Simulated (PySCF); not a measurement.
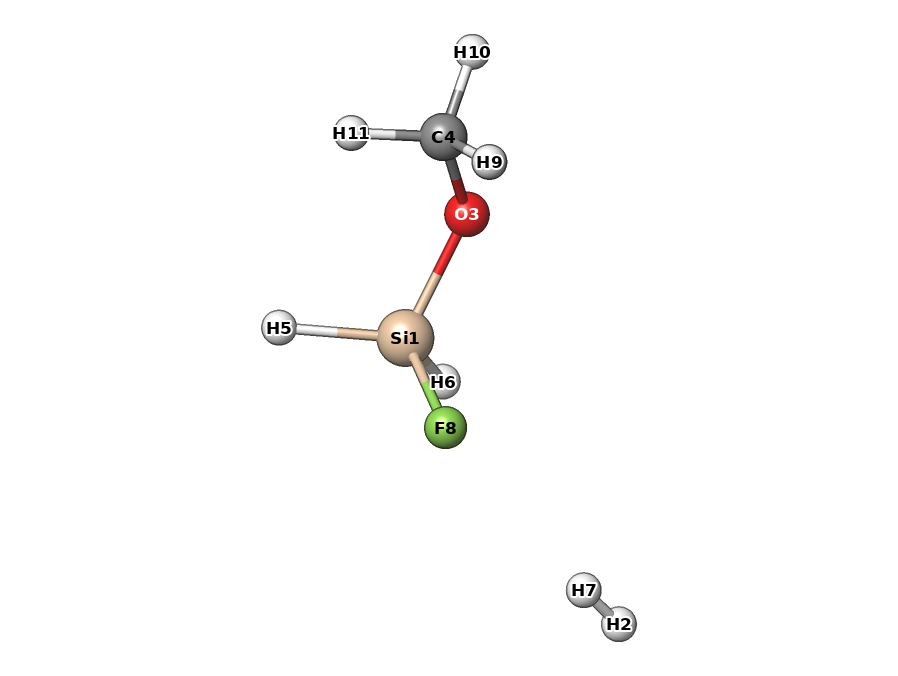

Numbered structure. The geometry was computed by an optimisation with PBE0-D4/def2-TZVP. No frequency run is at hand to confirm it as a minimum.

Which atoms are bonded, and how long are the bonds?

```json
{"bond": "Si1–O3", "length (Å)": "1.622"}
{"bond": "Si1–H5", "length (Å)": "1.483"}
{"bond": "Si1–H6", "length (Å)": "1.474"}
{"bond": "Si1–F8", "length (Å)": "1.599"}
{"bond": "H2–H7", "length (Å)": "0.747"}
{"bond": "O3–C4", "length (Å)": "1.412"}
{"bond": "C4–H9", "length (Å)": "1.093"}
{"bond": "C4–H10", "length (Å)": "1.091"}
{"bond": "C4–H11", "length (Å)": "1.096"}
```

Timing: the PBE0-D4/def2-TZVP run behind this (11 atoms in its input) took 8.3 min of wall time on 4 threads of Arm Neoverse V2. The host was shared with other jobs.
